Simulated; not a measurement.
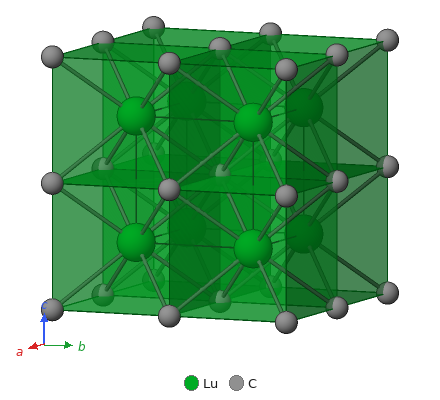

LuC (Pm-3m, No. 221): the input geometry of a calculation; the starting structure was generated, so it need not be a known form of this composition.

```cif
data_structure
_symmetry_space_group_name_H-M 'Pm-3m'
_symmetry_Int_Tables_number 221
_cell_length_a 2.9783
_cell_length_b 2.9783
_cell_length_c 2.9783
_cell_angle_alpha 90.000
_cell_angle_beta 90.000
_cell_angle_gamma 90.000
_cell_volume 26.42
loop_
_atom_site_label
_atom_site_type_symbol
_atom_site_symmetry_multiplicity
_atom_site_Wyckoff_symbol
_atom_site_fract_x
_atom_site_fract_y
_atom_site_fract_z
_atom_site_occupancy
Lu1 Lu 1 a 0.00000 0.00000 0.00000 1
C1 C 1 b 0.50000 0.50000 0.50000 1
```

Question: What will a dark-field STEM-like image along [110] show? The image is simulated as a sum over atoms of Z^1.7, blurred by a 1.00 Å probe (no channelling). The probe carries 25 % of its weight in a tail 2.5 times as wide. Shot noise was added.

Answer: The columns repeat on a rectangular net of 2.11 × 2.98 Å (plane group p2mm). The brightest columns hold 1 Lu per repeat. The C columns make no clear peak of their own: they are too faint or too near a brighter column. The shortest distance between visible columns is 2.11 Å in projection (between Lu columns). Along the beam the structure repeats every 4.21 Å (by the cell; the image doesn't show it).

| column | atoms along the beam per repeat | peak brightness |
| --- | --- | --- |
| Lu | 1 Lu | 100 % |
| C | 1 C | <5 % |

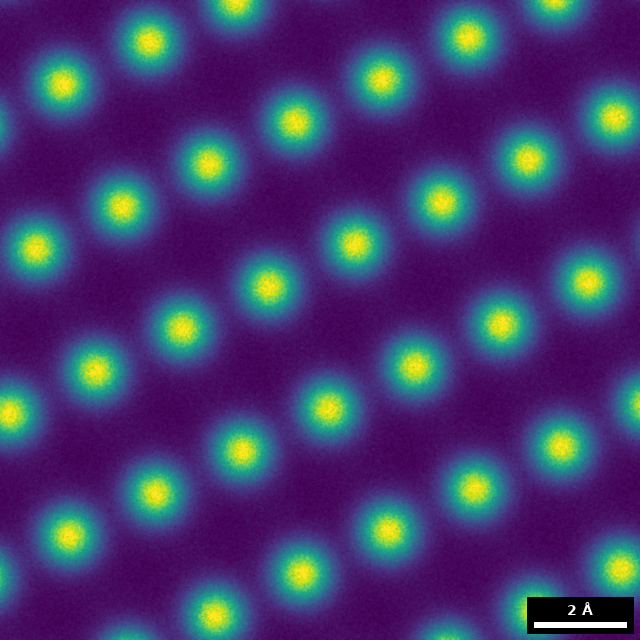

The simulated image.

Run time: the PBEsol single point behind this (2 atoms in its input) took 3.9 s of wall time on 4 threads (processor not recorded). The program was a development build.
